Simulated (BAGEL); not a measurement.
# C2H3N (isocyanomethane) at PBE0/def2-SVPD (density fitting with qzvpp-jkfit)

Aim: the energy change on altering one bond length of C2H3N (isocyanomethane) at PBE0/def2-SVPD (density fitting with qzvpp-jkfit), from 2 runs. 

Program for the calculation: BAGEL 1.2.2.

16 further runs of the same task are left out: 1 that didn't finish, 15 set aside as unsound or not needed.

## (1) The system as given

C2H3N has 6 atoms, charge 0, and is taken as a singlet. As SMILES, `[C-]#[N+]C`. The shape is that of a GFN2-xTB optimisation.

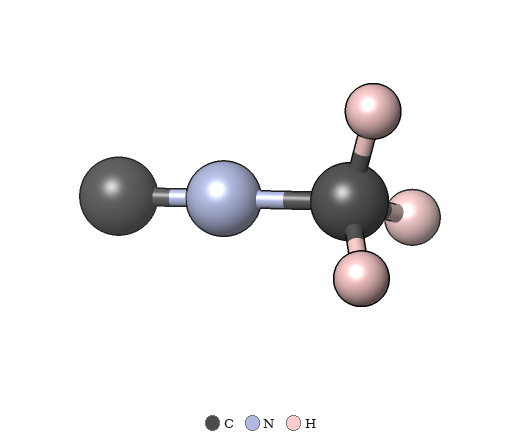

Viewed from a chosen angle; carbon dark grey, nitrogen light blue, hydrogen pink.

## (2) A single-point energy at PBE0/def2-SVPD (density fitting with qzvpp-jkfit)

Contents of job.json:

```json
{ "bagel": [

{
  "title": "molecule",
  "basis": "def2-svpd.json",
  "df_basis": "qzvpp-jkfit",
  "angstrom": true,
  "geometry": [
    { "atom": "C", "xyz": [       0.795140,      -1.710370,       0.877810 ] },
    { "atom": "N", "xyz": [       0.349100,      -0.756470,       0.387710 ] },
    { "atom": "C", "xyz": [      -0.182290,       0.392490,      -0.201380 ] },
    { "atom": "H", "xyz": [      -1.130340,       0.148150,      -0.683830 ] },
    { "atom": "H", "xyz": [       0.517240,       0.775730,      -0.946310 ] },
    { "atom": "H", "xyz": [      -0.348860,       1.150470,       0.566000 ] }
  ]
},

{
  "title": "ks",
  "xc_func": "pbe0"
},

{
  "title": "print",
  "file": "orbitals.molden",
  "orbitals": true
}

]}
```

The basis set def2-SVPD is read from a file made from the Basis Set Exchange's data (not shown).

Command:

```
BAGEL_NUM_THREADS=1 BAGEL job.json > job.out
```

The log of the run:

```text
* using 1 threads per process

  ===============================================================
  ===============================================================

  *** Geometry ***

  { "atom" : "C", "xyz" : [      1.502597,     -3.232131,      1.658820 ] },
  { "atom" : "N", "xyz" : [      0.659703,     -1.429521,      0.732666 ] },
  { "atom" : "C", "xyz" : [     -0.344478,      0.741699,     -0.380553 ] },
  { "atom" : "H", "xyz" : [     -2.136033,      0.279963,     -1.292251 ] },
  { "atom" : "H", "xyz" : [      0.977442,      1.465917,     -1.788267 ] },
  { "atom" : "H", "xyz" : [     -0.659250,      2.174073,      1.069585 ] },

  Number of auxiliary basis functions:      281

  Since a DF basis is specified, we compute 2- and 3-index integrals:
    o Being stored without compression. Storage requirement is 0.016 GB

  Number of basis functions:       84
  Number of electrons      :       22

    * METHOD: MOLECULE                             0.08

  *** Kohn-Sham DFT ***

    * Removing 9463 points whose weight is below 1.00e-10
    * Grid points: 79973

  === Nuclear Repulsion ===
    60.6462681906

       - DIIS with orbital gradients will be used.

  === KS iteration (pbe0 / def2-svpd.json) ===
      0       -111.63713075          0.13550237           0.17
      1       -113.21351376          0.14966873           0.17
      2       -117.39858805          0.14733701           0.17
      3       -128.81404097          0.10318960           0.17
      4       -132.05345272          0.03575301           0.17
      5       -132.37301969          0.01711008           0.18
      6       -132.41583067          0.01330052           0.17
      7       -132.42461095          0.01055991           0.18
      8       -132.44466674          0.00778982           0.17
      9       -132.46094486          0.00040633           0.18
     10       -132.46100007          0.00004246           0.18
     11       -132.46100056          0.00000407           0.18
     12       -132.46100057          0.00000096           0.18
     13       -132.46100057          0.00000020           0.18
     14       -132.46100057          0.00000003           0.18
     15       -132.46100057          0.00000002           0.18
     16       -132.46100057          0.00000000           0.18
    * SCF iteration converged.

    * Permanent dipole moment:
           (    0.585441,    -1.260660,     0.646888) a.u.

    * METHOD: KS                                   3.32

    * METHOD: PRINT                                0.02

  ===============================================================
```

Wall time 3.6 s (1 thread of Arm Neoverse V1, shared host); peak memory 0.32 GiB.

## (3) The distorted shape

Contents of calc.json:

```json
{ "bagel": [

{
  "title": "molecule",
  "basis": "def2-svpd.json",
  "df_basis": "qzvpp-jkfit",
  "angstrom": true,
  "geometry": [
    { "atom": "C", "xyz": [    1.079570,   -1.637064,    1.022553 ] },
    { "atom": "N", "xyz": [    0.633530,   -0.683164,    0.532453 ] },
    { "atom": "C", "xyz": [    0.102140,    0.465796,   -0.056637 ] },
    { "atom": "H", "xyz": [   -1.130340,    0.148150,   -0.683830 ] },
    { "atom": "H", "xyz": [    0.801670,    0.849036,   -0.801567 ] },
    { "atom": "H", "xyz": [   -0.064430,    1.223776,    0.710743 ] }
  ]
},
{ "title": "ks", "xc_func": "pbe0" },
{ "title": "print", "file": "orbitals.molden", "orbitals": true }

]}
```

The basis set def2-SVPD is read from a file made from the Basis Set Exchange's data (not shown).

Command:

```
BAGEL_NUM_THREADS=1 BAGEL calc.json > calc.out
```

The log of the run:

```text
* using 1 threads per process

  ===============================================================
  ===============================================================

  *** Geometry ***

  { "atom" : "C", "xyz" : [      2.040092,     -3.093603,      1.932345 ] },
  { "atom" : "N", "xyz" : [      1.197198,     -1.290993,      1.006190 ] },
  { "atom" : "C", "xyz" : [      0.193017,      0.880227,     -0.107028 ] },
  { "atom" : "H", "xyz" : [     -2.136033,      0.279963,     -1.292251 ] },
  { "atom" : "H", "xyz" : [      1.514937,      1.604446,     -1.514742 ] },
  { "atom" : "H", "xyz" : [     -0.121755,      2.312601,      1.343110 ] },

  Number of auxiliary basis functions:      281

  Since a DF basis is specified, we compute 2- and 3-index integrals:
    o Being stored without compression. Storage requirement is 0.016 GB

  Number of basis functions:       84
  Number of electrons      :       22

    * METHOD: MOLECULE                             0.08

  *** Kohn-Sham DFT ***

    * Removing 9077 points whose weight is below 1.00e-10
    * Grid points: 80359

  === Nuclear Repulsion ===
    59.6232687927

       - DIIS with orbital gradients will be used.

  === KS iteration (pbe0 / def2-svpd.json) ===
      0       -111.62724679          0.13425293           0.18
      1       -112.90737431          0.14233264           0.18
      2       -116.95828290          0.14382833           0.18
      3       -127.44851871          0.11488366           0.18
      4       -129.88023002          0.06303323           0.18
      5       -131.70283793          0.04680003           0.18
      6       -132.22935058          0.02392501           0.18
      7       -132.41274616          0.00572282           0.18
      8       -132.41931502          0.00378007           0.18
      9       -132.42387951          0.00151675           0.18
     10       -132.42454918          0.00045580           0.18
     11       -132.42460619          0.00005332           0.18
     12       -132.42460705          0.00000573           0.18
     13       -132.42460706          0.00000172           0.18
     14       -132.42460706          0.00000058           0.18
     15       -132.42460706          0.00000021           0.18
     16       -132.42460706          0.00000012           0.19
     17       -132.42460706          0.00000009           0.18
     18       -132.42460706          0.00000001           0.19
     19       -132.42460706          0.00000000           0.18
    * SCF iteration converged.

    * Permanent dipole moment:
           (    0.525149,    -1.226514,     0.603918) a.u.

    * METHOD: KS                                   3.95

    * METHOD: PRINT                                0.02

  ===============================================================
```

It took 4.2 s on 1 thread of Arm Neoverse V1, shared host; peak memory 0.32 GiB.

## (4) Summary of results

Level: PBE0/def2-SVPD (density fitting with qzvpp-jkfit).

| quantity | value |
| --- | --- |
| first shape: total energy | -132.46100 Eh |
| first shape: dipole moment | 3.90 D |
| first shape: HOMO energy | -8.58 eV |
| first shape: LUMO energy | 0.51 eV |
| first shape: HOMO–LUMO gap | 9.09 eV |
| distorted shape: total energy | -132.42461 Eh |
| distorted shape: dipole moment | 3.72 D |
| distorted shape: HOMO energy | -8.65 eV |
| distorted shape: LUMO energy | -0.43 eV |
| distorted shape: HOMO–LUMO gap | 8.23 eV |
| energy change with the C3–H4 bond stretched from 1.091 to 1.419 Å | 0.990 eV |

In words: With the C3–H4 bond stretched from 1.091 to 1.419 Å the energy rises by 0.99 eV (95.6 kJ/mol). The first shape isn't relaxed at this level, so the change isn't measured from a minimum.
